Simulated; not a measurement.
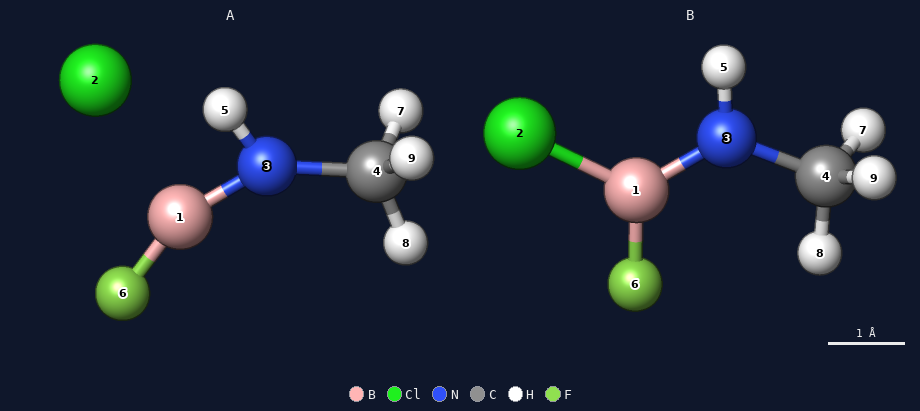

Two geometries of CH$_{4}$BClFN (started from a transition state, displaced along its imaginary mode), drawn at one scale. One is the start of a relaxation, the other its converged end. Style: ball-and-stick. Shown at a tilt.

Theory: RKS PBE0-D4/def2-TZVP. Set-up: force threshold 0.005 eV/Å; at most 200 steps.

Which geometry has the lower energy?

Answer. Structure B is the relaxed one. The atom that moves furthest after the best rigid fit is Cl2 (0.88 Å). Largest moves by element: Cl 0.88 Å, H 0.78 Å, F 0.71 Å, N 0.40 Å, B 0.38 Å, C 0.15 Å. Near-neighbour distances that change, for instance: Cl2–H5 1.784 → 2.841 Å, B1–Cl2 2.268 → 1.769 Å, Cl2–N3 2.615 → 2.750 Å, B1–N3 1.339 → 1.386 Å. New bonds form: B1–Cl2 (2.27 → 1.77 Å). Bond angles that change, for instance: N3–B1–F6 156.5° → 121.2°, B1–N3–H5 86.5° → 118.4°, B1–N3–C4 144.6° → 125.8°. The energy falls by 244.9 kJ/mol in 10 geometry steps. The largest force component goes from 3.6 to 0.005 eV/Å. The run took of the order of 2.2 core-minutes on a shared host.
